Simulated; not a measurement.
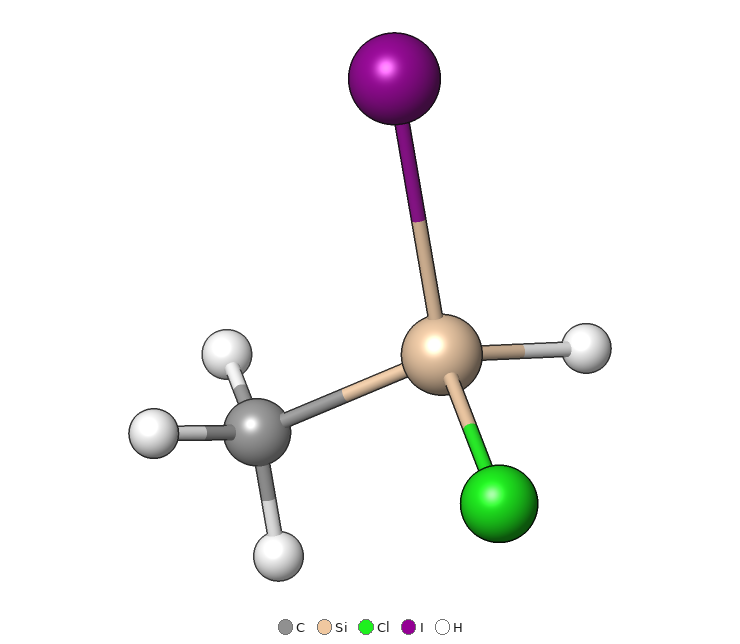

The picture shows the input geometry.

Input file:

```yaml
crystal:
  periodic: [false, false, false]
  atoms:
    - {symbol: C, position_ang: [-0.025179, 1.045176, 0.000305]}
    - {symbol: Si, position_ang: [-0.022203, -0.799733, 0.151468]}
    - {symbol: Cl, position_ang: [1.856845, -1.447472, 0.659264]}
    - {symbol: I, position_ang: [-0.683786, -1.811757, -1.966182]}
    - {symbol: H, position_ang: [-1.026778, 1.397895, -0.255409]}
    - {symbol: H, position_ang: [0.278555, 1.494442, 0.949237]}
    - {symbol: H, position_ang: [0.668409, 1.365635, -0.778905]}
    - {symbol: H, position_ang: [-0.953662, -1.301485, 1.184323]}
basis:
  gaussian: {orbitals: def2-SVP}
hamiltonian: {xc: {name: revPBE}, dispersion: d3bjatm}
md: {timestep: 0.5 fs, n_steps: 50, ensemble: nve, temperature: 300, initial_velocities: maxwell_boltzmann, seed: 547}
```

Command:

```sh
dft run in.yaml --threads 4 --pin off --events-out ev --progress --plain --max-ram 10444MiB
```

Output (its end):

```
mean field -29595.51206697 eV, -1087.6150079026 hartree, gradient 1.9e-5 eV, S^2 0.000000; 1 other end points of the search recorded, 0 dependent functions left out
the calculation of the forces begins
reference -29595.51210813 eV, -1087.6150094152 hartree; 33, 33 occupied and 63, 63 virtual orbitals, 1097 factors
md step    50: t =    25.00 fs  T =   143.8 K  F+E_penalty+E_count = -29596.03396431 eV  E_kin = 0.111542 eV  conserved = -29595.92242246 eV  (27 SCF iters)
Total energy: -29596.03400547 eV, -1087.6341887885 hartree
Atom 0 at    -0.118196     1.157450     0.031659 Å, force    -0.388692     0.957737     0.375810 eV/Å
Atom 1 at     0.020009    -0.734366     0.128848 Å, force    -0.023153    -0.099874     0.227590 eV/Å
Atom 2 at     1.906178    -1.509007     0.708560 Å, force    -0.420437     0.407529    -0.205714 eV/Å
Atom 3 at    -0.694204    -1.823682    -1.979453 Å, force     0.083726     0.124757    -0.009699 eV/Å
Atom 4 at    -1.257618     1.400763    -0.034897 Å, force     1.509649    -0.319741     0.051469 eV/Å
Atom 5 at     0.284518     1.622608     1.011353 Å, force    -0.472658    -0.555804    -1.060739 eV/Å
Atom 6 at     0.414844     1.662742    -0.836022 Å, force    -0.405727    -0.534166     0.620417 eV/Å
Atom 7 at    -0.966329    -1.223220     1.152578 Å, force     0.117292     0.019560     0.000866 eV/Å
Dipole moment:    -0.150192     0.409559     0.112806 e Å
```

The run converged.

The run behind this (8 atoms in its input) took 45 s on 4 threads of Arm Neoverse V2. The host was shared, and the program was a development build.
